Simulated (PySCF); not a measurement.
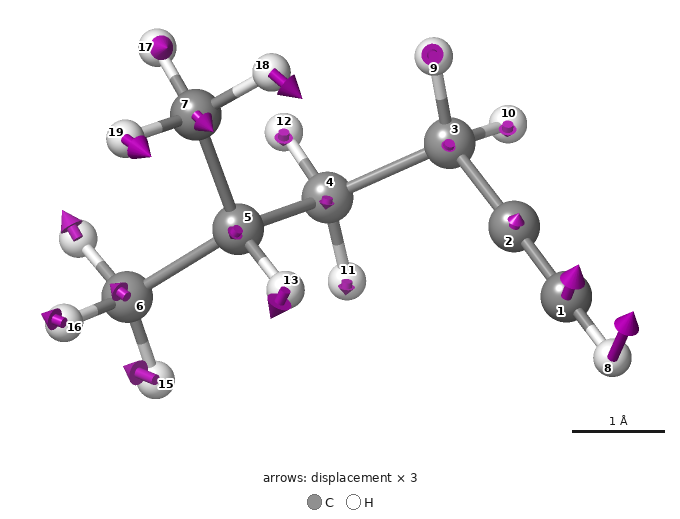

This is a relaxation of C$_{7}$H$_{12}$. The starting structure is drawn; purple arrows show the displacements, magnified 3 times. The two geometries are superimposed by the best rigid fit.

Style: ball-and-stick. Shown face on.

The start comes from GFN2-xTB.

These are results of PySCF 2.14.0, density-fitted response routines, PBE0-D3(BJ)/def2-SVP geometry optimisation, gas phase, not measurements. 

> What happened in the run?

Over 6 geometry steps the energy falls by 0.075 eV. An H atom moves most after the best rigid fit: 0.25 Å. Largest moves by element: H 0.25 Å, C 0.16 Å. Near-neighbour distances that change, for instance: C–H 1.049 → 1.074 Å, C–C 1.197 → 1.212 Å, C–H 1.089 → 1.103 Å, C–C 1.449 → 1.458 Å. Among the angles between lasting bonds that change: H–C–H 107.9° → 105.7°, C–C–C 111.8° → 113.9°.

Cost: the PBE0-D3(BJ)/def2-SVP geometry optimisation behind this (19 atoms in its input) took 49 s (wall time) on one thread of Intel Xeon 6975P-C, with a peak memory of 0.66 GiB. The host was shared with other jobs.
